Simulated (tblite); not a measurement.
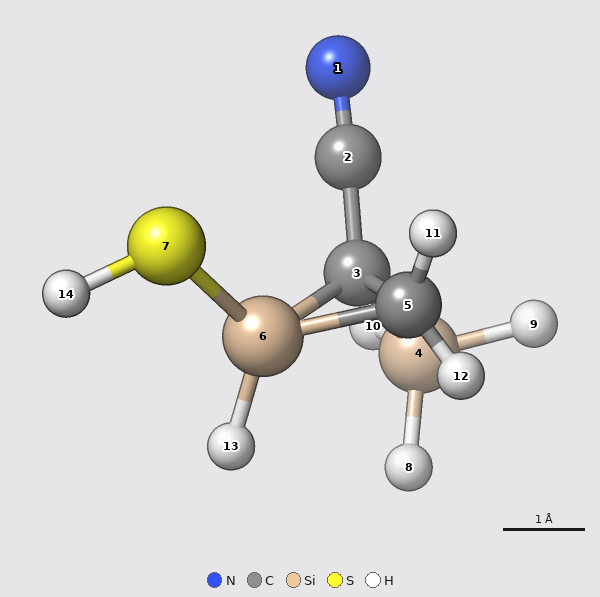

Fig. 1: The input geometry (ball-and-stick view, seen at a tilt; atoms are numbered from 1 in the order of the input). Bond lengths as drawn: C–C 1.47 to 1.53 Å, C–H 1.10 Å, C–N 1.15 Å, C–Si 1.82 to 1.88 Å, H–S 1.41 Å, H–Si 1.46 to 1.48 Å and S–Si 2.14 Å.

Geometry relaxation, with input and output: C3H7NSSi2 (part 1 of 3)

C3H7NSSi2, computed with GFN2-xTB geometry optimisation, gas phase (tblite 0.8.0).

It belongs to a series of runs on one base structure; here: constitutional isomer.

### Input file
```
{"job": {"kind": "relax", "xc": "GFN2-xTB", "basis": "xTB"}, "charge": 0, "multiplicity": 1}
N     -0.164100     2.110100     2.450100
C     -0.231400     1.315600     1.625000
C     -0.300400     0.261000     0.603800
Si    -1.943600    -0.646300     0.545400
C      0.124100     0.642900    -0.813400
Si     1.226100    -0.572300     0.064900
S      3.167100     0.235200     0.441200
H     -1.815200    -1.790400    -0.357300
H     -2.903300     0.312600    -0.023700
H     -2.413100    -1.048100     1.886300
H      0.422900     1.702800    -0.866100
H     -0.431800     0.219800    -1.660500
H      1.088900    -2.001500    -0.242300
H      4.173200    -0.741900     0.604400
```

The first line tells a small driver script what to run in tblite; the rest is the geometry in Å.

Machine: 1 CPU thread, shared host.

Run as:
```bash
OMP_NUM_THREADS=1 python <driver script> task.json out
```

### Output
```
step      E/eV     max force
  0    -531.40995    3.210
  1    -531.60971    2.331
  2    -531.59988    4.834
  3    -531.71723    0.706
  4    -531.74674    0.504
  5    -531.80656    0.835
  6    -531.82598    0.530
  7    -531.84436    0.319
  8    -531.85740    0.370
  9    -531.87213    0.478
 10    -531.88337    0.321
 11    -531.89353    0.258
 12    -531.90179    0.258
 13    -531.90785    0.222
 14    -531.91255    0.174
 15    -531.91710    0.195
 16    -531.92114    0.165
 17    -531.92390    0.130
 18    -531.92550    0.104
 19    -531.92672    0.103
 20    -531.92812    0.140
 21    -531.92964    0.138
 22    -531.93095    0.092
 23    -531.93208    0.082
 24    -531.93340    0.118
 25    -531.93535    0.185
 26    -531.93785    0.198
 27    -531.94014    0.134
 28    -531.94170    0.111
 29    -531.94283    0.080
 30    -531.94405    0.107
 31    -531.94548    0.111
 32    -531.94669    0.098
 33    -531.94744    0.074
 34    -531.94793    0.061
 35    -531.94840    0.074
 36    -531.94889    0.077
 37    -531.94931    0.058
 38    -531.94960    0.049
 39    -531.94981    0.035
 40    -531.94997    0.038
 41    -531.95011    0.035
 42    -531.95024    0.029
 43    -531.95035    0.032
 44    -531.95048    0.037
 45    -531.95059    0.036
 46    -531.95069    0.028
 47    -531.95077    0.021
 48    -531.95082    0.024
 49    -531.95087    0.020
 50    -531.95092    0.018
 51    -531.95097    0.015
 52    -531.95102    0.019
 53    -531.95107    0.021
 54    -531.95115    0.025
 55    -531.95121    0.020
 56    -531.95125    0.015
 57    -531.95127    0.012
 58    -531.95129    0.014
 59    -531.95131    0.019
 60    -531.95135    0.023
 61    -531.95140    0.026
 62    -531.95146    0.029
 63    -531.95155    0.032
 64    -531.95167    0.031
 65    -531.95177    0.025
 66    -531.95183    0.017
 67    -531.95188    0.019
 68    -531.95193    0.025
 69    -531.95201    0.033
 70    -531.95212    0.033
 71    -531.95222    0.023
 72    -531.95230    0.025
 73    -531.95239    0.023
 74    -531.95250    0.033
 75    -531.95265    0.033
 76    -531.95279    0.031
 77    -531.95292    0.036
 78    -531.95307    0.040
 79    -531.95323    0.072
 80    -531.95344    0.070
 81    -531.95399    0.065
 82    -531.95439    0.068
 83    -531.95487    0.057
 84    -531.95544    0.043
 85    -531.95594    0.104
 86    -531.95708    0.064
 87    -531.95582    0.249
 88    -531.95779    0.055
 89    -531.95825    0.083
 90    -531.96014    0.068
 91    -531.95807    0.389
 92    -531.96285    0.108
 93    -531.96397    0.086
 94    -531.96359    0.325
 95    -531.96630    0.087
 96    -531.96698    0.088
 97    -531.96897    0.178
 98    -531.97051    0.110
 99    -531.97450    0.110
100    -531.97579    0.108
101    -531.97791    0.095
102    -531.97922    0.146
103    -531.98067    0.178
104    -531.98250    0.171
105    -531.98543    0.159
106    -531.98885    0.292
107    -531.99189    0.436
108    -531.99500    0.139
109    -531.97519    0.991
110    -531.99815    0.332
111    -531.99930    0.129
112    -532.00201    0.170
113    -532.00468    0.254
114    -532.00709    0.221
115    -532.00858    0.345
116    -532.01248    0.082
117    -532.01497    0.125
118    -532.01734    0.227
119    -532.01927    0.105
120    -532.02057    0.102
121    -532.02240    0.114
122    -532.02449    0.208
123    -532.02887    0.241
124    -532.03299    0.291
125    -532.02938    0.710
126    -532.03860    0.103
127    -532.04006    0.191
128    -532.04180    0.154
129    -532.04347    0.201
130    -532.04444    0.135
131    -532.04617    0.095
132    -532.04787    0.164
133    -532.05045    0.115
134    -532.05279    0.246
135    -532.05474    0.193
136    -532.05542    0.200
137    -532.05660    0.253
138    -532.05775    0.115
139    -532.05960    0.081
140    -532.06175    0.135
141    -532.06340    0.114
142    -532.06465    0.067
143    -532.06559    0.074
144    -532.06673    0.101
145    -532.06799    0.149
146    -532.06881    0.107
147    -532.07008    0.078
148    -532.07128    0.079
149    -532.07269    0.096
150    -532.07430    0.117
151    -532.07548    0.076
152    -532.07603    0.056
153    -532.07632    0.034
154    -532.07651    0.029
155    -532.07662    0.030
156    -532.07668    0.028
157    -532.07676    0.034
158    -532.07690    0.048
159    -532.07712    0.054
160    -532.07743    0.045
161    -532.07776    0.034
162    -532.07804    0.034
163    -532.07824    0.034
164    -532.07836    0.061
165    -532.07847    0.027
166    -532.07856    0.023
167    -532.07863    0.029
168    -532.07870    0.024
169    -532.07878    0.020
170    -532.07884    0.023
171    -532.07890    0.027
172    -532.07897    0.033
173    -532.07906    0.028
174    -532.07914    0.023
175    -532.07922    0.025
176    -532.07931    0.025
177    -532.07943    0.030
178    -532.07955    0.026
179    -532.07965    0.025
180    -532.07972    0.026
181    -532.07979    0.023
182    -532.07986    0.026
183    -532.07995    0.034
184    -532.08007    0.032
185    -532.08021    0.026
186    -532.08035    0.027
187    -532.08049    0.031
188    -532.08063    0.038
189    -532.08079    0.042
190    -532.08096    0.037
191    -532.08108    0.035
192    -532.08114    0.022
193    -532.08118    0.023
194    -532.08122    0.020
195    -532.08126    0.012
196    -532.08128    0.009
```

### Trajectory as extended XYZ (Å, eV, eV/Å), 34 of the 197 frames kept, from step=0 to step=196
```
14
Properties=species:S:1:pos:R:3:forces:R:3 step=0 energy=-531.40995
N    -0.1641    2.1101    2.4501   -0.0160  -0.1720  -0.2110
C    -0.2314    1.3156    1.6250   -0.1030  -1.2230  -1.2060
C    -0.3004    0.2610    0.6038   -1.5550   1.7100   2.2270
Si   -1.9436   -0.6463    0.5454   -0.9020   0.0110   0.4710
C     0.1241    0.6429   -0.8134    0.5970   0.6200  -0.7080
Si    1.2261   -0.5723    0.0649    1.8040  -1.5530  -0.5370
S     3.1671    0.2352    0.4412    1.2630  -0.3000   0.2820
H    -1.8152   -1.7904   -0.3573    0.0750  -0.0280   0.0300
H    -2.9033    0.3126   -0.0237    0.0790  -0.1080   0.0140
H    -2.4131   -1.0481    1.8863    0.2080   0.0190  -0.2570
H     0.4229    1.7028   -0.8661   -0.2030  -0.6470  -0.5060
H    -0.4318    0.2198   -1.6605   -0.0730   0.7130   0.4910
H     1.0889   -2.0015   -0.2423    0.2270   0.3810   0.0970
H     4.1732   -0.7419    0.6044   -1.4030   0.5760  -0.1850
14
Properties=species:S:1:pos:R:3:forces:R:3 step=6 energy=-531.82598
N    -0.1643    2.0819    2.4152   -0.0500  -0.3480  -0.3970
C    -0.2411    1.2795    1.5912    0.0450   0.0490   0.1860
C    -0.3291    0.2591    0.6169    0.1530   0.1120   0.3060
Si   -2.0036   -0.6399    0.5686    0.1110   0.0640   0.0470
C     0.1827    0.6327   -0.7940   -0.1370   0.1850  -0.2590
Si    1.3072   -0.5852    0.0470    0.0270  -0.0800   0.0620
S     3.2365    0.2851    0.4668   -0.1080   0.0770   0.0470
H    -1.8064   -1.7783   -0.3354   -0.0330  -0.0240   0.0330
H    -2.9292    0.3141   -0.0351   -0.1150  -0.0170   0.0130
H    -2.4058   -1.0653    1.9025    0.0010  -0.0050   0.0180
H     0.4347    1.6714   -0.9405    0.2560   0.1420   0.0970
H    -0.4558    0.3118   -1.5976   -0.1850  -0.1610  -0.1960
H     1.1344   -2.0027   -0.2378    0.2820   0.1760   0.0500
H     4.0391   -0.7646    0.5900   -0.2480  -0.1720  -0.0070
14
Properties=species:S:1:pos:R:3:forces:R:3 step=12 energy=-531.90179
N    -0.1731    2.0685    2.3890    0.0220  -0.1430  -0.0590
C    -0.2235    1.2457    1.5876   -0.0230   0.2540   0.0420
C    -0.3082    0.2463    0.6035   -0.1010   0.1610   0.0510
Si   -1.9960   -0.6237    0.5835   -0.0200  -0.0980  -0.0390
C     0.1729    0.6472   -0.8275   -0.0240   0.0260   0.0040
Si    1.3173   -0.5506    0.0258    0.0550  -0.1340  -0.1030
S     3.2222    0.3090    0.5004   -0.0920   0.0860   0.0560
H    -1.8160   -1.7738   -0.3065   -0.0080  -0.0530  -0.0220
H    -2.9626    0.2951   -0.0179    0.0040   0.0110   0.0530
H    -2.3977   -1.0660    1.9112    0.0330   0.0380   0.0640
H     0.5069    1.6749   -0.9387   -0.1570  -0.0710  -0.0450
H    -0.5004    0.3245   -1.6129    0.1290   0.1420  -0.0120
H     1.2698   -1.9713   -0.2224    0.1410  -0.0560  -0.0200
H     3.8876   -0.8263    0.5830    0.0420  -0.1640   0.0300
14
Properties=species:S:1:pos:R:3:forces:R:3 step=18 energy=-531.92550
N    -0.1645    2.0646    2.4019    0.0040   0.0170  -0.0360
C    -0.2286    1.2743    1.5711    0.0010  -0.0900   0.0140
C    -0.3169    0.2654    0.5936   -0.0450  -0.0150  -0.0920
Si   -1.9922   -0.6371    0.5858   -0.0280   0.0030   0.0060
C     0.1642    0.6564   -0.8390    0.0480   0.0090  -0.0410
Si    1.3074   -0.5550    0.0016   -0.0270   0.0340   0.0220
S     3.2012    0.2967    0.5356   -0.0060  -0.0610   0.0480
H    -1.8221   -1.7941   -0.3052    0.0000   0.0420   0.0530
H    -2.9724    0.2867    0.0088    0.0140  -0.0370   0.0250
H    -2.3790   -1.0512    1.9304    0.0590   0.0080  -0.0030
H     0.4928    1.6831   -0.9471   -0.0280   0.0280  -0.0270
H    -0.4921    0.3568   -1.6449   -0.0090   0.0180   0.0220
H     1.3653   -1.9821   -0.2269   -0.0150   0.0400  -0.0260
H     3.8363   -0.8650    0.5922    0.0300   0.0040   0.0330
14
Properties=species:S:1:pos:R:3:forces:R:3 step=24 energy=-531.93340
N    -0.1583    2.0568    2.3840    0.0060   0.0620   0.0890
C    -0.2326    1.2598    1.5617    0.0030   0.0230  -0.0850
C    -0.3313    0.2720    0.5673    0.0710  -0.0940   0.0040
Si   -1.9956   -0.6397    0.5916   -0.0190   0.0160   0.0070
C     0.1681    0.6712   -0.8559   -0.0310  -0.0050   0.0090
Si    1.2980   -0.5486   -0.0029    0.0200   0.0670  -0.0440
S     3.1896    0.2723    0.5801    0.0620  -0.0380   0.0650
H    -1.8251   -1.7977   -0.2889   -0.0120  -0.0410  -0.0110
H    -2.9844    0.2755    0.0267   -0.0540  -0.0020   0.0000
H    -2.3418   -1.0434    1.9484    0.0300  -0.0050   0.0230
H     0.4754    1.7043   -0.9638    0.0410   0.0190   0.0160
H    -0.4903    0.3741   -1.6593   -0.0080  -0.0410  -0.0430
H     1.3906   -1.9694   -0.2460   -0.0660  -0.0110  -0.0470
H     3.8369   -0.8875    0.6148   -0.0440   0.0490   0.0160
14
Properties=species:S:1:pos:R:3:forces:R:3 step=30 energy=-531.94405
N    -0.1517    2.0485    2.3652   -0.0120  -0.0550  -0.0850
C    -0.2301    1.2609    1.5321    0.0120   0.0170   0.0320
C    -0.3308    0.2663    0.5386   -0.0020   0.1050   0.0210
Si   -2.0018   -0.6421    0.6009    0.1060   0.0130   0.0070
C     0.1641    0.6891   -0.8811    0.0050   0.0010   0.0180
Si    1.3132   -0.5196   -0.0381    0.0050  -0.0630   0.0320
S     3.1867    0.2411    0.6799   -0.0500   0.0730   0.0110
H    -1.8411   -1.8147   -0.2636   -0.0290  -0.0160  -0.0180
H    -3.0255    0.2517    0.0570    0.0120  -0.0290   0.0300
H    -2.2710   -1.0329    1.9801   -0.0210   0.0040  -0.0030
H     0.4617    1.7282   -0.9759   -0.0300  -0.0360  -0.0050
H    -0.4821    0.3802   -1.6925    0.0460   0.0100   0.0090
H     1.3794   -1.9402   -0.3032   -0.0300   0.0270  -0.0480
H     3.8284   -0.9170    0.6584   -0.0130  -0.0510  -0.0020
14
Properties=species:S:1:pos:R:3:forces:R:3 step=36 energy=-531.94889
N    -0.1499    2.0506    2.3522    0.0080   0.0380   0.0100
C    -0.2244    1.2660    1.5174   -0.0120   0.0190   0.0280
C    -0.3275    0.2764    0.5233   -0.0180  -0.0210   0.0170
Si   -1.9831   -0.6468    0.6079   -0.0620  -0.0460   0.0000
C     0.1700    0.6965   -0.8900    0.0470  -0.0030  -0.0340
Si    1.3162   -0.5135   -0.0412    0.0010  -0.0030  -0.0140
S     3.1717    0.2314    0.7334   -0.0240  -0.0030  -0.0050
H    -1.8571   -1.8260   -0.2559    0.0230   0.0160   0.0080
H    -3.0351    0.2265    0.0869    0.0200   0.0100   0.0060
H    -2.2403   -1.0257    1.9927    0.0090  -0.0130   0.0040
H     0.4513    1.7380   -0.9858    0.0250   0.0150  -0.0020
H    -0.4628    0.3814   -1.7084   -0.0010  -0.0170   0.0050
H     1.3628   -1.9239   -0.3548   -0.0020   0.0050  -0.0240
H     3.8076   -0.9314    0.6802   -0.0130   0.0020   0.0020
14
Properties=species:S:1:pos:R:3:forces:R:3 step=42 energy=-531.95024
N    -0.1477    2.0608    2.3454   -0.0030   0.0110   0.0000
C    -0.2267    1.2698    1.5167    0.0050   0.0050  -0.0230
C    -0.3305    0.2794    0.5216    0.0020  -0.0160  -0.0070
Si   -1.9839   -0.6532    0.6125    0.0070   0.0150  -0.0020
C     0.1756    0.6999   -0.8930   -0.0240  -0.0040   0.0160
Si    1.3130   -0.5139   -0.0435   -0.0130   0.0010   0.0160
S     3.1593    0.2277    0.7488    0.0160  -0.0140   0.0030
H    -1.8533   -1.8297   -0.2542    0.0120   0.0150   0.0130
H    -3.0350    0.2243    0.0975    0.0030  -0.0030   0.0050
H    -2.2289   -1.0312    2.0008    0.0060  -0.0150  -0.0180
H     0.4577    1.7414   -0.9905    0.0040  -0.0080   0.0040
H    -0.4539    0.3777   -1.7111   -0.0110   0.0130  -0.0020
H     1.3592   -1.9179   -0.3813    0.0030  -0.0120  -0.0120
H     3.7944   -0.9356    0.6883   -0.0070   0.0130   0.0070
14
Properties=species:S:1:pos:R:3:forces:R:3 step=48 energy=-531.95082
N    -0.1480    2.0697    2.3379   -0.0050   0.0110  -0.0070
C    -0.2273    1.2756    1.5123    0.0070  -0.0040   0.0000
C    -0.3317    0.2801    0.5222    0.0100   0.0090  -0.0050
Si   -1.9833   -0.6517    0.6146    0.0110   0.0030   0.0030
C     0.1735    0.6982   -0.8926    0.0040   0.0010   0.0000
Si    1.3091   -0.5173   -0.0416    0.0020   0.0000  -0.0070
S     3.1542    0.2244    0.7559   -0.0030  -0.0080  -0.0030
H    -1.8442   -1.8263   -0.2501    0.0010  -0.0110  -0.0210
H    -3.0354    0.2251    0.1038   -0.0110   0.0020   0.0020
H    -2.2215   -1.0423    1.9991   -0.0060  -0.0070   0.0140
H     0.4617    1.7382   -0.9886   -0.0030   0.0010   0.0020
H    -0.4564    0.3816   -1.7127   -0.0080   0.0040   0.0100
H     1.3598   -1.9174   -0.3976   -0.0010   0.0000   0.0060
H     3.7889   -0.9383    0.6953    0.0020  -0.0010   0.0060
```

The GFN2-xTB geometry optimisation behind this (14 atoms in its input) took 2.7 s of wall time on one thread of Arm Neoverse N1, with a peak memory of 0.18 GiB. The machine was shared with other jobs, which can slow a run.
